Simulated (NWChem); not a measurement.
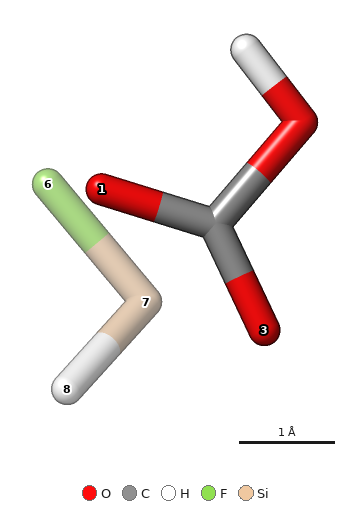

Fig. 1: The structure (stick view, seen at an oblique angle; atoms are numbered from 1 in the order of the input). Bond lengths as drawn: C–O 1.23 to 1.43 Å, F–Si 1.61 Å, H–O 0.96 Å and H–Si 1.54 Å.

# Single-point calculation, with input and output: CH$_{2}$FO$_{3}$Si (charge −1)

System: CH$_{2}$FO$_{3}$Si, charge −1.
Method: TPSS/6-311+G**, RKS, dispersion D3(0) (NWChem 7.3.0).

The run did not end well.

**Input file**
```
start ch2fo3si
title "CH2FO3Si"
memory total 2200 mb
charge -1

geometry units atomic noautosym nocenter noautoz
  O   0.30405693 -2.11804284 -1.26313074
  C   0.37662242 -0.57281378  0.51358977
  O   1.18126780 -0.73268461  2.68960940
  O  -0.67671093  1.83583114 -0.10586246
  H  -1.18523623  1.58771010 -1.83420597
  F   8.25700712  1.09978281 -4.98744078
  Si  9.09825650  1.64850258 -2.11122092
  H   8.81596921 -1.09088220 -1.16715155
end

basis spherical bse
  * library 6-311+G**
end

dft
  xc xtpss03 ctpss03
  disp vdw 3
  grid fine
  convergence energy 1e-08
  maxiter 100
  mulliken
  print low
end

task dft energy
```

Machine: 1 thread of AMD EPYC (Zen 4), 16 GiB of memory available, shared host.

Launched with:
```bash
nwchem ch2fo3si.nw > ch2fo3si.out
```

**Log**
```
Northwest Computational Chemistry Package (NWChem) 7.3.0
             --------------------------------------------------------

           Job information
           ---------------

    nwchem branch   = 7.3.0
    use scalapack   = T
    input           = ch2fo3si.nw
    prefix          = ch2fo3si.
    data base       = ./ch2fo3si.db
    status          = startup
    nproc           =        1

           Memory information
           ------------------

    heap     =     72089596 doubles =      550.0 Mbytes
    stack    =     72089601 doubles =      550.0 Mbytes
    global   =    144179200 doubles =     1100.0 Mbytes (distinct from heap & stack)
    total    =    288358397 doubles =     2200.0 Mbytes
    verify   = yes
    hardfail = no

           Directory information
           ---------------------

  0 permanent = .
  0 scratch   = .

                                NWChem Input Module
                                -------------------

                                     CH2FO3Si
                                     --------

                             Geometry "geometry" -> ""
                             -------------------------

 Output coordinates in a.u. (scale by  1.000000000 to convert to a.u.)

  No.       Tag          Charge          X              Y              Z
 ---- ---------------- ---------- -------------- -------------- --------------
    1 O                    8.0000     0.30405693    -2.11804284    -1.26313074
    2 C                    6.0000     0.37662242    -0.57281378     0.51358977
    3 O                    8.0000     1.18126780    -0.73268461     2.68960940
    4 O                    8.0000    -0.67671093     1.83583114    -0.10586246
    5 H                    1.0000    -1.18523623     1.58771010    -1.83420597
    6 F                    9.0000     8.25700712     1.09978281    -4.98744078
    7 Si                  14.0000     9.09825650     1.64850258    -2.11122092
    8 H                    1.0000     8.81596921    -1.09088220    -1.16715155

      Atomic Mass
      -----------

      O                 15.994910
      C                 12.000000
      H                  1.007825
      F                 18.998400
      Si                27.976930

 Effective nuclear repulsion energy (a.u.)     238.0538388035

            Nuclear Dipole moment (a.u.)
            ----------------------------
        X                 Y               Z
 ---------------- ---------------- ----------------
   218.0480329800    21.9178561500   -63.7989492000

            XYZ format geometry
            -------------------
     8
 geometry
 O                     0.16090001    -1.12082008    -0.66842005
 C                     0.19930002    -0.30312002     0.27178002
 O                     0.62510004    -0.38772003     1.42328010
 O                    -0.35810003     0.97148007    -0.05602001
 H                    -0.62720005     0.84018006    -0.97062007
 F                     4.36942031     0.58198004    -2.63924019
 Si                    4.81459035     0.87235006    -1.11721008
 H                     4.66521033    -0.57727004    -0.61763005

 ==============================================================================
                                internuclear distances
 ------------------------------------------------------------------------------
       center one      |      center two      | atomic units |       a.u.
 ------------------------------------------------------------------------------
    2 C                |   1 O                |     2.35579  |     2.35579
    3 O                |   2 C                |     2.32553  |     2.32553
    4 O                |   2 C                |     2.70089  |     2.70089
    5 H                |   4 O                |     1.81861  |     1.81861
    7 Si               |   6 F                |     3.04654  |     3.04654
    8 H                |   7 Si               |     2.91122  |     2.91122
 ------------------------------------------------------------------------------
                         number of included internuclear distances:          6
 ==============================================================================

 ==============================================================================
                                 internuclear angles
 ------------------------------------------------------------------------------
        center 1       |       center 2       |       center 3       |  degrees
 ------------------------------------------------------------------------------
    1 O                |   2 C                |   3 O                |   132.17
    1 O                |   2 C                |   4 O                |   113.58
    3 O                |   2 C                |   4 O                |   114.26
    2 C                |   4 O                |   5 H                |   101.85
    6 F                |   7 Si               |   8 H                |    96.31
 ------------------------------------------------------------------------------
                            number of included internuclear angles:          5
 ==============================================================================

 Summary of "ao basis" -> "" (spherical)
 ------------------------------------------------------------------------------
       Tag                 Description            Shells   Functions and Types
 ---------------- ------------------------------  ------  ---------------------
 *                         6-311+G**                  on all atoms

                                 NWChem DFT Module
                                 -----------------

                                     CH2FO3Si

                      Basis "ao basis" -> "ao basis" (spherical)
                      -----
  [basis functions not shown]

 Summary of "ao basis" -> "ao basis" (spherical)
 ------------------------------------------------------------------------------
       Tag                 Description            Shells   Functions and Types
 ---------------- ------------------------------  ------  ---------------------
 O                         6-311+G**                10       22   5s4p1d
 C                         6-311+G**                10       22   5s4p1d
 H                         6-311+G**                 4        6   3s1p
 F                         6-311+G**                10       22   5s4p1d
 Si                        6-311+G**                14       30   7s6p1d

  Caching 1-el integrals
   Time after variat. SCF:      0.7

     ---------------------------------------------
      Total Density - Mulliken Population Analysis
     ---------------------------------------------

    Atom       Charge   Shell Charges
 -----------   ------   -------------------------------------------------------
    1 O    8     8.86   1.08  0.91  0.97  1.01  2.21  0.87  1.73 -0.06  0.13  0.01
    2 C    6     5.02   1.10  0.89  0.37  0.69  1.01  0.29  0.29  0.06  0.10  0.21
    3 O    8     8.86   1.08  0.91  0.97  1.01  2.22  0.87  1.72 -0.05  0.12  0.01
    4 O    8     8.57   1.08  0.91  0.92  0.99  2.14  0.81  1.68 -0.10  0.12  0.01
    5 H    1     0.68   0.22  0.31  0.09  0.06
    6 F    9     9.44   1.08  0.92  1.14  1.07  2.46  0.91  1.94 -0.14  0.06  0.00
    7 Si  14    13.26   0.79  1.18  0.95  1.04  0.79  1.09  1.88  3.97  0.36  0.63  0.26  0.11  0.13  0.09
    8 H    1     1.30   0.24  0.63  0.43  0.01
   Time prior to 1st pass:      0.7

           Memory utilization after 1st SCF pass:
           Heap Space remaining (MW):       36.50            36501332
          Stack Space remaining (MW):       72.09            72088572

   convergence    iter        energy       DeltaE   RMS-Dens  Diis-err    time
 ---------------- ----- ----------------- --------- --------- ---------  ------
 d= 0,ls=0.0,diis     1   -654.3139003145 -8.92D+02  1.90D-02  3.45D+00     3.4
 d= 0,ls=0.5,diis     2   -652.4285836854  1.89D+00  6.93D-03  1.29D+01     6.1
 d= 0,ls=0.5,diis     3   -653.4954739628 -1.07D+00  1.25D-02  2.72D+00     8.7
 d= 0,ls=0.5,diis     4   -654.3888956862 -8.93D-01  2.05D-03  1.50D+00    11.3
 d= 0,ls=0.5,diis     5   -654.4548819677 -6.60D-02  1.40D-03  8.23D-01    13.9
  Resetting Diis
 d= 0,ls=0.5,diis     6   -654.5002019119 -4.53D-02  1.46D-03  4.71D-01    16.5
 d= 0,ls=0.5,diis     7   -654.5363795044 -3.62D-02  2.89D-03  2.14D-01    19.2
 d= 0,ls=0.5,diis     8   -654.5623458397 -2.60D-02  1.14D-03  1.17D-01    22.0
 d= 0,ls=0.5,diis     9   -654.5700376805 -7.69D-03  5.80D-04  1.58D-02    24.8
 d= 0,ls=0.5,diis    10   -654.5714964133 -1.46D-03  3.43D-04  3.12D-03    27.5
 d= 0,ls=0.5,diis    11   -654.5718741527 -3.78D-04  2.09D-04  3.61D-04    30.3
 d= 0,ls=0.5,diis    12   -654.5719568442 -8.27D-05  1.33D-04  9.15D-05    33.1
 d= 0,ls=0.5,diis    13   -654.5719905451 -3.37D-05  8.96D-05  2.72D-05    35.9
 d= 0,ls=0.5,diis    14   -654.5720064802 -1.59D-05  6.03D-05  1.45D-05    38.6
 d= 0,ls=0.5,diis    15   -654.5720158915 -9.41D-06  4.24D-05  8.86D-06    41.4
 d= 0,ls=0.5,diis    16   -654.5720219075 -6.02D-06  3.05D-05  6.41D-06    44.2
 d= 0,ls=0.5,diis    17   -654.5720261472 -4.24D-06  2.28D-05  4.42D-06    46.9
 d= 0,ls=0.5,diis    18   -654.5720293849 -3.24D-06  1.80D-05  3.50D-06    49.7
 d= 0,ls=0.5,diis    19   -654.5720321156 -2.73D-06  1.51D-05  2.96D-06    52.5
 d= 0,ls=0.5,diis    20   -654.5720345422 -2.43D-06  1.33D-05  2.61D-06    55.2
 d= 0,ls=0.5,diis    21   -654.5720368058 -2.26D-06  1.24D-05  2.41D-06    58.0
 d= 0,ls=0.5,diis    22   -654.5720390120 -2.21D-06  1.19D-05  2.27D-06    60.7
 d= 0,ls=0.5,diis    23   -654.5720411958 -2.18D-06  1.18D-05  2.22D-06    63.5
 d= 0,ls=0.5,diis    24   -654.5720433987 -2.20D-06  1.18D-05  2.25D-06    66.2
 d= 0,ls=0.5,diis    25   -654.5720456514 -2.25D-06  1.20D-05  2.37D-06    69.0
 d= 0,ls=0.5,diis    26   -654.5720479759 -2.32D-06  1.22D-05  2.58D-06    71.8
 d= 0,ls=0.5,diis    27   -654.5720503976 -2.42D-06  1.25D-05  2.81D-06    74.6
 d= 0,ls=0.5,diis    28   -654.5720529132 -2.52D-06  1.29D-05  3.35D-06    77.3
 d= 0,ls=0.5,diis    29   -654.5720555729 -2.66D-06  1.32D-05  3.81D-06    80.1
 d= 0,ls=0.5,diis    30   -654.5720583984 -2.83D-06  1.37D-05  4.22D-06    82.9
 d= 0,ls=0.5,diis    31   -654.5720613912 -2.99D-06  1.41D-05  4.78D-06    85.6
 d= 0,ls=0.5,diis    32   -654.5720646012 -3.21D-06  1.47D-05  5.12D-06    88.4
 d= 0,ls=0.5,diis    33   -654.5720680229 -3.42D-06  1.53D-05  5.63D-06    91.1
 d= 0,ls=0.5,diis    34   -654.5720716654 -3.64D-06  1.59D-05  6.53D-06    93.9
 d= 0,ls=0.5,diis    35   -654.5720756125 -3.95D-06  1.66D-05  7.24D-06    96.6
 d= 0,ls=0.5,diis    36   -654.5720798651 -4.25D-06  1.72D-05  8.09D-06    99.4
 d= 0,ls=0.5,diis    37   -654.5720844631 -4.60D-06  1.82D-05  9.09D-06   102.2
 d= 0,ls=0.5,diis    38   -654.5720893557 -4.89D-06  1.92D-05  1.12D-05   105.0
 d= 0,ls=0.5,diis    39   -654.5720946980 -5.34D-06  2.00D-05  1.34D-05   107.8
 d= 0,ls=0.5,diis    40   -654.5721005581 -5.86D-06  2.13D-05  1.55D-05   110.5
 d= 0,ls=0.5,diis    41   -654.5721068064 -6.25D-06  2.21D-05  1.96D-05   113.3
 d= 0,ls=0.5,diis    42   -654.5721137635 -6.96D-06  2.32D-05  2.29D-05   116.1
 d= 0,ls=0.5,diis    43   -654.5721214838 -7.72D-06  2.43D-05  2.53D-05   118.8
 d= 0,ls=0.5,diis    44   -654.5721299779 -8.49D-06  2.55D-05  2.78D-05   121.6
 d= 0,ls=0.5,diis    45   -654.5721392108 -9.23D-06  2.70D-05  3.14D-05   124.4
 d= 0,ls=0.5,diis    46   -654.5721491150 -9.90D-06  2.92D-05  3.75D-05   127.1
 d= 0,ls=0.5,diis    47   -654.5721594292 -1.03D-05  3.03D-05  4.99D-05   129.9
 d= 0,ls=0.5,diis    48   -654.5721714334 -1.20D-05  3.19D-05  5.75D-05   132.6
 d= 0,ls=0.5,diis    49   -654.5721847170 -1.33D-05  3.35D-05  6.58D-05   135.4
 d= 0,ls=0.5,diis    50   -654.5721994714 -1.48D-05  3.60D-05  7.31D-05   138.2
 d= 0,ls=0.5,diis    51   -654.5722146639 -1.52D-05  3.77D-05  9.13D-05   140.9
 d= 0,ls=0.5,diis    52   -654.5722318919 -1.72D-05  3.93D-05  1.06D-04   143.7
 d= 0,ls=0.5,diis    53   -654.5722522507 -2.04D-05  4.11D-05  1.10D-04   146.5
 d= 0,ls=0.5,diis    54   -654.5722757584 -2.35D-05  4.73D-05  9.96D-05   149.2
 d= 0,ls=0.5,diis    55   -654.5722934755 -1.77D-05  4.86D-05  1.64D-04   152.0
 d= 0,ls=0.5,diis    56   -654.5723144515 -2.10D-05  5.17D-05  2.19D-04   154.8
 d= 0,ls=0.5,diis    57   -654.5723375633 -2.31D-05  5.42D-05  2.79D-04   157.6
 d= 0,ls=0.5,diis    58   -654.5723647517 -2.72D-05  5.74D-05  3.30D-04   160.3
 d= 0,ls=0.5,diis    59   -654.5723937861 -2.90D-05  6.31D-05  3.86D-04   163.1
 d= 0,ls=0.5,diis    60   -654.5724184129 -2.46D-05  6.74D-05  5.17D-04   165.9
 d= 0,ls=0.5,diis    61   -654.5724448658 -2.65D-05  7.18D-05  6.52D-04   168.6
 d= 0,ls=0.5,diis    62   -654.5724733395 -2.85D-05  7.25D-05  7.97D-04   171.4
 d= 0,ls=0.5,diis    63   -654.5725257815 -5.24D-05  8.70D-05  7.50D-04   174.2
 d= 0,ls=0.5,diis    64   -654.5726104013 -8.46D-05  6.85D-05  4.24D-04   177.0
 d= 0,ls=0.5,diis    65   -654.5726622952 -5.19D-05  6.69D-05  3.72D-04   179.8
 d= 0,ls=0.5,diis    66   -654.5727125259 -5.02D-05  6.37D-05  3.19D-04   182.6
 d= 0,ls=0.5,diis    67   -654.5727554660 -4.29D-05  7.02D-05  3.13D-04   185.5
 d= 0,ls=0.5,diis    68   -654.5728079003 -5.24D-05  9.10D-05  1.86D-04   188.3
 d= 0,ls=0.5,diis    69   -654.5728543034 -4.64D-05  8.46D-05  3.99D-05   191.0
 d= 0,ls=0.5,diis    70   -654.5728684592 -1.42D-05  4.73D-05  8.58D-05   193.8
 d= 0,ls=0.5,diis    71   -654.5728813940 -1.29D-05  3.73D-05  1.20D-04   196.6
 d= 0,ls=0.5,diis    72   -654.5728967355 -1.53D-05  3.27D-05  1.32D-04   199.4
 d= 0,ls=0.5,diis    73   -654.5729157675 -1.90D-05  7.28D-05  1.20D-04   202.2
 d= 0,ls=0.5,diis    74   -654.5728874772  2.83D-05  6.86D-05  3.87D-04   205.0
 d= 0,ls=0.5,diis    75   -654.5729416712 -5.42D-05  3.43D-05  1.10D-04   207.7
 d= 0,ls=0.5,diis    76   -654.5729664446 -2.48D-05  2.95D-05  6.74D-05   210.5
 d= 0,ls=0.5,diis    77   -654.5729850713 -1.86D-05  2.88D-05  5.87D-05   213.3
 d= 0,ls=0.5,diis    78   -654.5730014029 -1.63D-05  3.20D-05  5.43D-05   216.1
 d= 0,ls=0.5,diis    79   -654.5730086991 -7.30D-06  2.45D-05  8.71D-05   218.9
 d= 0,ls=0.5,diis    80   -654.5730188508 -1.02D-05  5.34D-05  9.95D-05   221.6
 d= 0,ls=0.5,diis    81   -654.5730007074  1.81D-05  2.10D-05  2.65D-04   224.4
 d= 0,ls=0.5,diis    82   -654.5729993938  1.31D-06  2.87D-05  3.03D-04   227.2
 d= 0,ls=0.5,diis    83   -654.5729844366  1.50D-05  1.95D-05  4.22D-04   230.0
 d= 0,ls=0.5,diis    84   -654.5729750677  9.37D-06  6.59D-05  4.90D-04   232.8
 d= 0,ls=0.5,diis    85   -654.5730290439 -5.40D-05  1.90D-05  1.66D-04   235.6
 d= 0,ls=0.5,diis    86   -654.5730310780 -2.03D-06  3.71D-05  2.06D-04   238.4
 d= 0,ls=0.5,diis    87   -654.5730577581 -2.67D-05  2.67D-05  9.50D-05   241.1
 d= 0,ls=0.5,diis    88   -654.5730744401 -1.67D-05  2.08D-05  5.63D-05   243.9
 d= 0,ls=0.5,diis    89   -654.5730846962 -1.03D-05  2.04D-05  5.05D-05   246.7
 d= 0,ls=0.5,diis    90   -654.5730912411 -6.54D-06  1.88D-05  6.12D-05   249.5
 d= 0,ls=0.5,diis    91   -654.5730976195 -6.38D-06  1.96D-05  5.92D-05   252.3
 d= 0,ls=0.5,diis    92   -654.5730989928 -1.37D-06  2.84D-05  8.63D-05   255.1
 d= 0,ls=0.5,diis    93   -654.5730910265  7.97D-06  1.63D-05  1.61D-04   257.9
 d= 0,ls=0.5,diis    94   -654.5731000346 -9.01D-06  1.61D-05  1.23D-04   260.7
 d= 0,ls=0.5,diis    95   -654.5731094532 -9.42D-06  3.15D-05  8.74D-05   263.4
 d= 0,ls=0.5,diis    96   -654.5730977777  1.17D-05  2.99D-05  1.81D-04   266.2
 d= 0,ls=0.5,diis    97   -654.5731150785 -1.73D-05  4.55D-05  8.69D-05   269.0
 d= 0,ls=0.5,diis    98   -654.5731335302 -1.85D-05  1.89D-05  1.46D-05   271.8
 d= 0,ls=0.5,diis    99   -654.5731391533 -5.62D-06  1.76D-05  1.43D-05   274.5
 d= 0,ls=0.5,diis   100   -654.5731427527 -3.60D-06  1.87D-05  1.96D-05   277.3

      Calculation failed to converge
      ------------------------------

         Total DFT energy =     -654.573143465279
      One electron energy =    -1387.581646895655
           Coulomb energy =      558.578957661005
    Exchange-Corr. energy =      -63.622703250905
 Nuclear repulsion energy =      238.053838803479

    Dispersion correction =       -0.001589783204

 Numeric. integr. density =       56.000000280600

     Total iterative time =    279.4s

     ---------------------------------------------
      Total Density - Mulliken Population Analysis
     ---------------------------------------------

    Atom       Charge   Shell Charges
 -----------   ------   -------------------------------------------------------
    1 O    8     8.47   1.08  0.91  0.97  1.01  2.01  0.88  1.49 -0.02  0.13  0.01
    2 C    6     5.92   1.11  0.88  0.61  0.78  1.39  0.22  0.38  0.07  0.21  0.26
    3 O    8     8.44   1.08  0.91  0.97  1.01  2.02  0.88  1.46 -0.01  0.12  0.01
    4 O    8     8.30   1.08  0.91  0.97  1.02  2.04  0.82  1.46 -0.11  0.11  0.01
    5 H    1     0.79   0.28  0.38  0.07  0.07
    6 F    9     9.22   1.08  0.92  1.18  1.09  2.34  0.91  1.80 -0.15  0.06  0.00
    7 Si  14    13.72   0.79  1.18  0.96  1.02  0.97  1.02  1.96  3.90  0.52  0.93  0.20  0.06  0.05  0.15
    8 H    1     1.13   0.24  0.63  0.25  0.01

     -------------------------------------------
      Total Density - Lowdin Population Analysis
     -------------------------------------------

    Atom       Charge   Shell Charges
 -----------   ------   -------------------------------------------------------
    1 O    8     8.36   1.03  0.95  0.97  0.85  1.99  0.58  1.50  0.13  0.35  0.02
    2 C    6     6.14   1.05  0.92  0.60  0.50  1.35  0.21  0.73  0.06  0.17  0.55
    3 O    8     8.32   1.03  0.95  0.97  0.84  1.99  0.57  1.48  0.13  0.34  0.02
    4 O    8     8.20   1.03  0.95  0.97  0.83  1.97  0.53  1.45  0.11  0.34  0.02
    5 H    1     0.91   0.28  0.34  0.10  0.19
    6 F    9     9.51   1.03  0.96  1.19  1.00  2.31  0.70  1.67  0.19  0.46  0.00
    7 Si  14    13.44   0.90  1.08  0.96  1.02  0.70  0.59  2.15  3.52  0.73  0.92  0.38  0.18  0.11  0.21
    8 H    1     1.12   0.27  0.54  0.29  0.03
 ------------------------------------------------------------------------
 dft energy failed                                                                                  0
 ------------------------------------------------------------------------
 ------------------------------------------------------------------------
  current input line :
    31: task dft energy
 ------------------------------------------------------------------------
 ------------------------------------------------------------------------
 This type of error is most commonly associated with calculations not reaching convergence criteria
 ------------------------------------------------------------------------

0:dft energy failed:Received an Error in Communication
  Errorcode: -1
```

**Outcome**

```csv
quantity,value
outcome,not converged
wall time,4.7 min
peak memory,0.13 GiB
```

The run did not converge. Its last values aren't those of a finished run. Notes on the run: dft energy failed.
